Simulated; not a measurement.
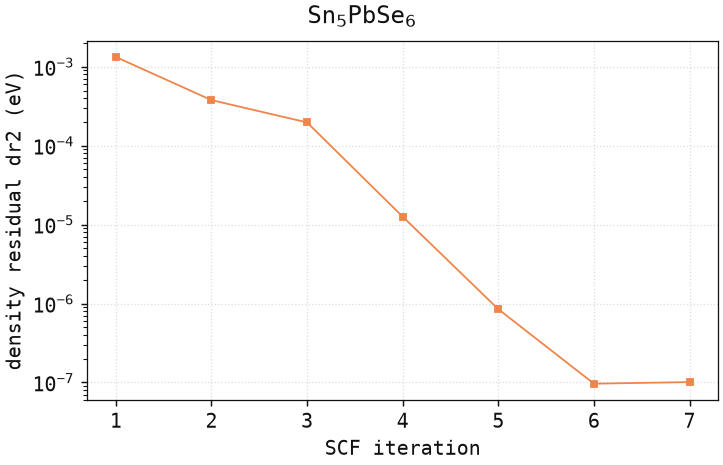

The plot shows the SCF iterations of a calculation: density residual dr2. The starting density is a sum of atomic densities corrected by a trained network.

Sn5PbSe6 (12 atoms in the cell), run with an electronic-structure code.

```
crystal:
  lattice:
    - [4.3048164949, 0.0, 0.0]
    - [0.0, 6.0892622074, 0.0]
    - [0.0, 0.0, 12.9173210832]
  atoms:
    - { symbol: Sn, position: [0.0, 0.0, 0.8322847164] }
    - { symbol: Sn, position: [0.0, 0.0, 0.1677152836] }
    - { symbol: Sn, position: [0.5, 0.5, 0.3353552511] }
    - { symbol: Sn, position: [0.0, 0.0, 0.5] }
    - { symbol: Sn, position: [0.5, 0.5, 0.6646447489] }
    - { symbol: Pb, position: [0.5, 0.5, 0.0] }
    - { symbol: Se, position: [0.0, 0.5, 0.8279697212] }
    - { symbol: Se, position: [0.5, 0.0, 0.0] }
    - { symbol: Se, position: [0.0, 0.5, 0.1720302788] }
    - { symbol: Se, position: [0.5, 0.0, 0.3337533985] }
    - { symbol: Se, position: [0.0, 0.5, 0.5] }
    - { symbol: Se, position: [0.5, 0.0, 0.6662466015] }
  symmetry: { detect: false }
basis:
  ecutwfc: 420
kpoints:
  mp_grid: { grid: [8, 6, 4] }
hamiltonian:
  xc: pbe
scf:
  occupations: { method: gaussian, width: 0.01 }
  eigensolver: { kind: davidson }
output:
  forces: true
  eigenvalues: true
  stress: true
```

Launched with:
```bash
dft run input.yaml --threads 1 --pin off --max-ram 2560MiB --backend cpu --events-out ev --progress --plain --runs-dir out
```

### How did this run end?

It was still iterating, at step 7, when the time limit ended it. The residual goes from 1.3 × 10⁻³ at the first step to 10⁻⁷ at the last.

Time and hardware: the run behind this (12 atoms in its input) was stopped at its time limit after 6.8 min of wall time on one thread of Intel Xeon Platinum 8259CL (Skylake/Cascade Lake), with a peak memory of 1.8 GiB. The host was shared with other jobs. The program was a development build.
